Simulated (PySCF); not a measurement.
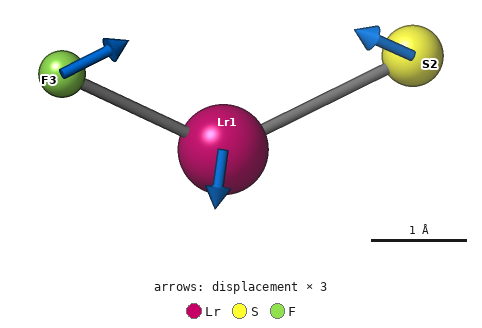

This is a relaxation of LrSF. The starting structure is drawn; blue arrows show the displacements, 3 times their true length. The two geometries are superimposed by the best rigid fit.

A ball-and-stick model, seen from a free direction.

Computed with RKS PBE0, Lr Stuttgart RSC 1997 with ECP60, S def2-SVP, F def2-SVP; non-relativistic Hamiltonian with scalar-relativistic core potentials; density fitting in PySCF 2.14.0. Settings: symmetry kept (Cs).

> What did the optimiser do to the structure, and how much energy did it gain?

After 5 geometry steps the energy has fallen by 20.0 kJ/mol. The largest force component goes from 0.95 to 0.0012 eV/Å. F3 moves most after the best rigid fit: 0.28 Å. Largest moves by element: F 0.28 Å, S 0.25 Å, Lr 0.22 Å. Among the contacts that change: Lr1–F3 2.059 → 1.985 Å, Lr1–S2 2.336 → 2.304 Å. Bond angles that change, for instance: S2–Lr1–F3 131.8° → 110.5°.

The PySCF run behind this (3 atoms in its input) took 28 s of wall time on 2 threads of Arm Neoverse V2. The host was shared with other jobs.
